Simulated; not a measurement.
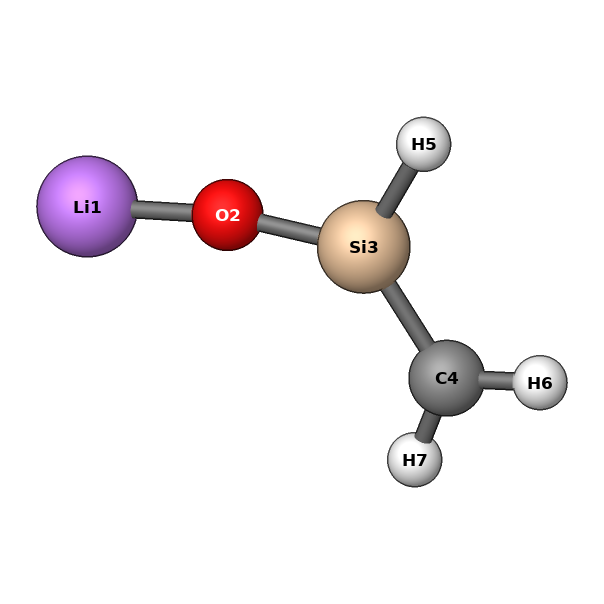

The questions are on Mulliken charges. The geometry was computed by an optimisation with PBE0-D4/def2-TZVP. No frequency run is at hand to confirm it as a minimum. Level of theory: RKS PBE0-D4/def2-TZVP.

**Which atom carries the highest charge (most positive or least negative)?**

Li1 (0.80 e).

**And the lowest?**

O2 (−0.88 e).

Give the Mulliken charges atom by atom.

```
atom  value (e)
 Li1       0.80
  O2      −0.88
 Si3       0.46
  C4      −0.58
  H5      −0.06
  H6       0.12
  H7       0.11
```

Mulliken values depend strongly on the basis set and can even reverse the polarity of a bond.

Timing: the PBE0-D4/def2-TZVP run behind this (7 atoms in its input) took 25 s on 2 threads of Arm Neoverse V1. The host was shared, so the time is rough. The program was a development build.
